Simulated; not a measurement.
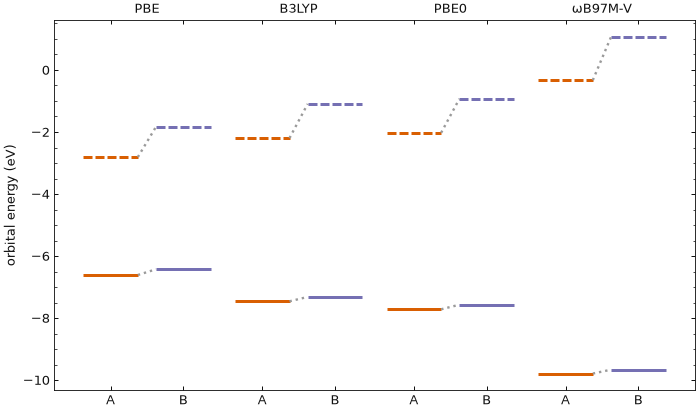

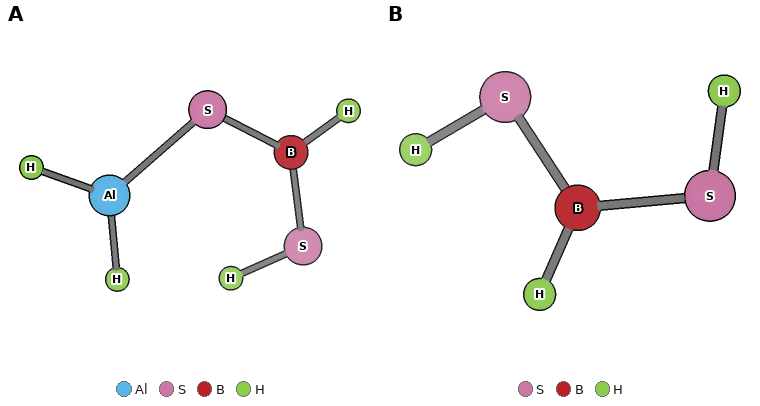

One change: A, AlBH₄S₂ (SMILES [AlH2][S]BS), becomes B, BH₃S₂ (SMILES SBS). AlH₂ on S is replaced by H. HOMO (solid) and LUMO (dashed) computed in def2-TZVPP at PBE0-D4/def2-TZVP geometries, both minima by their frequencies, gas phase. Empty levels above zero depend strongly on the basis.

What does the change do to HOMO and LUMO?

Answer. PBE: the HOMO rises by 0.19 eV, the LUMO rises by 0.98 eV, and the separation goes from 3.80 to 4.60 eV. B3LYP: the HOMO rises by 0.14 eV, the LUMO rises by 1.10 eV, and the separation goes from 5.26 to 6.23 eV. PBE0: the HOMO rises by 0.15 eV, the LUMO rises by 1.09 eV, and the separation goes from 5.69 to 6.64 eV. ωB97M-V: the HOMO rises by 0.12 eV, the LUMO rises by 1.39 eV, and the separation goes from 9.46 to 10.73 eV.

Do the functionals agree on the effect?

Answer. They agree on the direction for both levels; the HOMO shift lies between 0.12 and 0.19 eV and the LUMO shift between 0.98 and 1.39 eV, while the separations themselves differ by up to 6.1 eV between functionals.

Note: one conformer of each flexible molecule.
